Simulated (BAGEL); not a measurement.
# PBE0/cc-pVDZ (density fitting with qzvpp-jkfit) run of C3H4ClF (SMILES C/C(F)=C\Cl)

Aim: the energy change on altering one bond length of C3H4ClF at PBE0/cc-pVDZ (density fitting with qzvpp-jkfit), from 2 runs. 

The results are computed with BAGEL 1.2.2.

## 1. The system as given

C3H4ClF has 9 atoms, charge 0, and is taken as a singlet. SMILES: `C/C(F)=C\Cl`. The shape is that of a GFN2-xTB optimisation.

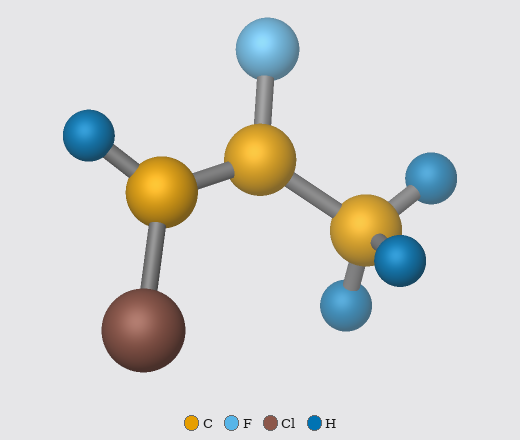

Viewed from a chosen angle; carbon amber, fluorine blue, chlorine brown, hydrogen blue.

## 2. The energy at PBE0/cc-pVDZ (density fitting with qzvpp-jkfit)

File input.json:

```json
{ "bagel": [

{
  "title": "molecule",
  "basis": "cc-pvdz.json",
  "df_basis": "qzvpp-jkfit",
  "angstrom": true,
  "geometry": [
    { "atom": "C", "xyz": [   -0.140970,   -1.122640,   -0.219010 ] },
    { "atom": "C", "xyz": [    0.519750,    0.191320,    0.009940 ] },
    { "atom": "F", "xyz": [    1.869600,    0.167990,   -0.067980 ] },
    { "atom": "C", "xyz": [   -0.056480,    1.355560,    0.276800 ] },
    { "atom": "Cl", "xyz": [   -1.760720,    1.494330,    0.397310 ] },
    { "atom": "H", "xyz": [   -0.712410,   -1.417110,    0.659810 ] },
    { "atom": "H", "xyz": [    0.612040,   -1.877480,   -0.426680 ] },
    { "atom": "H", "xyz": [   -0.828690,   -1.058450,   -1.060600 ] },
    { "atom": "H", "xyz": [    0.497880,    2.266470,    0.430410 ] }
  ]
},
{
  "title": "ks",
  "xc_func": "pbe0"
},
{
  "title": "print",
  "file": "orbitals.molden",
  "orbitals": true
}

]}
```

The basis set cc-pVDZ is read from a file made from the Basis Set Exchange's data (not shown).

Started as:

```bash
$ BAGEL_NUM_THREADS=1 BAGEL input.json > input.out
```

Standard output:

```text
* using 1 threads per process

  ===============================================================
  ===============================================================

  *** Geometry ***

  { "atom" : "C", "xyz" : [     -0.266395,     -2.121482,     -0.413869 ] },
  { "atom" : "C", "xyz" : [      0.982185,      0.361542,      0.018784 ] },
  { "atom" : "F", "xyz" : [      3.533032,      0.317455,     -0.128464 ] },
  { "atom" : "C", "xyz" : [     -0.106732,      2.561637,      0.523076 ] },
  { "atom" : "Cl", "xyz" : [     -3.327279,      2.823874,      0.750807 ] },
  { "atom" : "H", "xyz" : [     -1.346260,     -2.677950,      1.246860 ] },
  { "atom" : "H", "xyz" : [      1.156588,     -3.547923,     -0.806308 ] },
  { "atom" : "H", "xyz" : [     -1.565997,     -2.000181,     -2.004244 ] },
  { "atom" : "H", "xyz" : [      0.940857,      4.283008,      0.813357 ] },

  Number of auxiliary basis functions:      502

  Since a DF basis is specified, we compute 2- and 3-index integrals:
    o Being stored without compression. Storage requirement is 0.035 GB

  Number of basis functions:       94
  Number of electrons      :       48

    * METHOD: MOLECULE                             0.30

  *** Kohn-Sham DFT ***

    * Removing 17704 points whose weight is below 1.00e-10
    * Grid points: 116450

  === Nuclear Repulsion ===
   211.7019076763

       - DIIS with orbital gradients will be used.

  === KS iteration (pbe0 / cc-pvdz.json) ===
      0       -640.06368863          0.09573042           0.49
      1       -562.47459382          0.16227494           0.48
      2       -602.69492834          0.12586772           0.46
      3       -665.93677680          0.10675048           0.47
      4       -672.08951066          0.08174383           0.46
      5       -672.30223119          0.06307043           0.46
      6       -675.52759396          0.03628435           0.45
      7       -675.41111490          0.03551417           0.44
      8       -675.98384712          0.02359681           0.44
      9       -676.33970345          0.00610746           0.48
     10       -676.36773108          0.00143427           0.46
     11       -676.36924293          0.00057658           0.45
     12       -676.36949769          0.00009849           0.48
     13       -676.36950302          0.00003726           0.48
     14       -676.36950390          0.00001229           0.46
     15       -676.36950405          0.00000234           0.47
     16       -676.36950405          0.00000103           0.45
     17       -676.36950405          0.00000071           0.45
     18       -676.36950405          0.00000011           0.45
     19       -676.36950405          0.00000005           0.46
     20       -676.36950405          0.00000001           0.46
     21       -676.36950405          0.00000000           0.48
    * SCF iteration converged.

    * Permanent dipole moment:
           (    0.028985,     0.360227,     0.070601) a.u.

    * METHOD: KS                                  10.97

    * METHOD: PRINT                                0.02

  ===============================================================
```

Run time: 12 s. Hardware: 1 thread of Arm Neoverse V1, shared host; peak memory 0.51 GiB.

## 3. The distorted shape

File input.json:

```json
{ "bagel" : [

{
  "title" : "molecule",
  "basis" : "cc-pvdz.json",
  "df_basis" : "qzvpp-jkfit",
  "angstrom" : true,
  "geometry" : [
    { "atom" : "C", "xyz" : [      -0.743346,      -0.518800,      -0.052883 ] },
    { "atom" : "C", "xyz" : [      -0.082626,       0.795160,       0.176067 ] },
    { "atom" : "F", "xyz" : [       1.267224,       0.771830,       0.098147 ] },
    { "atom" : "C", "xyz" : [      -0.658856,       1.959400,       0.442927 ] },
    { "atom" : "Cl", "xyz" : [      -2.363096,       2.098170,       0.563437 ] },
    { "atom" : "H", "xyz" : [      -1.314786,      -0.813270,       0.825937 ] },
    { "atom" : "H", "xyz" : [       0.612040,      -1.877480,      -0.426680 ] },
    { "atom" : "H", "xyz" : [      -1.431066,      -0.454610,      -0.894473 ] },
    { "atom" : "H", "xyz" : [      -0.104496,       2.870310,       0.596537 ] }
  ]
},

{ "title" : "ks", "xc_func" : "pbe0" },

{ "title" : "print", "file" : "orbitals.molden", "orbitals" : true }

]}
```

The basis set cc-pVDZ is read from a file made from the Basis Set Exchange's data (not shown).

Started as:

```bash
$ BAGEL_NUM_THREADS=1 BAGEL input.json > input.out
```

Standard output:

```text
* using 1 threads per process

  ===============================================================
  ===============================================================

  *** Geometry ***

  { "atom" : "C", "xyz" : [     -1.404720,     -0.980390,     -0.099934 ] },
  { "atom" : "C", "xyz" : [     -0.156141,      1.502635,      0.332718 ] },
  { "atom" : "F", "xyz" : [      2.394706,      1.458547,      0.185471 ] },
  { "atom" : "C", "xyz" : [     -1.245057,      3.702729,      0.837011 ] },
  { "atom" : "Cl", "xyz" : [     -4.465604,      3.964967,      1.064742 ] },
  { "atom" : "H", "xyz" : [     -2.484585,     -1.536858,      1.560795 ] },
  { "atom" : "H", "xyz" : [      1.156588,     -3.547923,     -0.806308 ] },
  { "atom" : "H", "xyz" : [     -2.704323,     -0.859088,     -1.690309 ] },
  { "atom" : "H", "xyz" : [     -0.197469,      5.424100,      1.127292 ] },

  Number of auxiliary basis functions:      502

  Since a DF basis is specified, we compute 2- and 3-index integrals:
    o Being stored without compression. Storage requirement is 0.035 GB

  Number of basis functions:       94
  Number of electrons      :       48

    * METHOD: MOLECULE                             0.29

  *** Kohn-Sham DFT ***

    * Removing 16852 points whose weight is below 1.00e-10
    * Grid points: 117302

  === Nuclear Repulsion ===
   209.0464526658

       - DIIS with orbital gradients will be used.

  === KS iteration (pbe0 / cc-pvdz.json) ===
      0       -640.71157836          0.09426028           0.48
      1       -565.91199190          0.14623172           0.47
      2       -604.28681029          0.12435700           0.48
      3       -667.96251838          0.09658445           0.45
      4       -675.08923570          0.03807137           0.46
      5       -672.78882207          0.05250649           0.47
      6       -674.39750762          0.03902829           0.49
      7       -674.80797951          0.03158694           0.48
      8       -672.90239543          0.05629966           0.47
      9       -676.12736840          0.01136478           0.46
     10       -676.17907121          0.00884770           0.47
     11       -676.22609664          0.00388420           0.47
     12       -676.23612778          0.00163668           0.48
     13       -676.23826936          0.00082590           0.46
     14       -676.23874665          0.00010436           0.44
     15       -676.23875431          0.00003010           0.48
     16       -676.23875459          0.00002494           0.49
     17       -676.23875509          0.00000554           0.50
     18       -676.23875511          0.00000190           0.49
     19       -676.23875511          0.00000051           0.48
     20       -676.23875511          0.00000017           0.49
     21       -676.23875511          0.00000007           0.47
     22       -676.23875511          0.00000003           0.47
     23       -676.23875511          0.00000001           0.46
    * SCF iteration converged.

    * Permanent dipole moment:
           (    0.164398,     0.146281,     0.017206) a.u.

    * METHOD: KS                                  12.17

    * METHOD: PRINT                                0.02

  ===============================================================
```

It took 13 s on 1 thread of Arm Neoverse V1, shared host; peak memory 0.52 GiB.

## 4. What came out

At PBE0/cc-pVDZ (density fitting with qzvpp-jkfit):

| quantity | value |
| --- | --- |
| first shape: total energy | -676.36950 Eh |
| first shape: dipole moment | 0.94 D |
| first shape: HOMO energy | -6.92 eV |
| first shape: LUMO energy | 0.34 eV |
| first shape: HOMO–LUMO gap | 7.26 eV |
| distorted shape: total energy | -676.23876 Eh |
| distorted shape: dipole moment | 0.56 D |
| distorted shape: HOMO energy | -7.08 eV |
| distorted shape: LUMO energy | -2.24 eV |
| distorted shape: HOMO–LUMO gap | 4.84 eV |
| energy change with the C1–H7 bond stretched from 1.086 to 1.955 Å | 3.558 eV |

With the C1–H7 bond stretched from 1.086 to 1.955 Å the energy rises by 3.56 eV (82 kcal/mol). The first shape isn't relaxed at this level, so the change isn't measured from a minimum. A restricted reference can't describe the breaking bond well at this length.
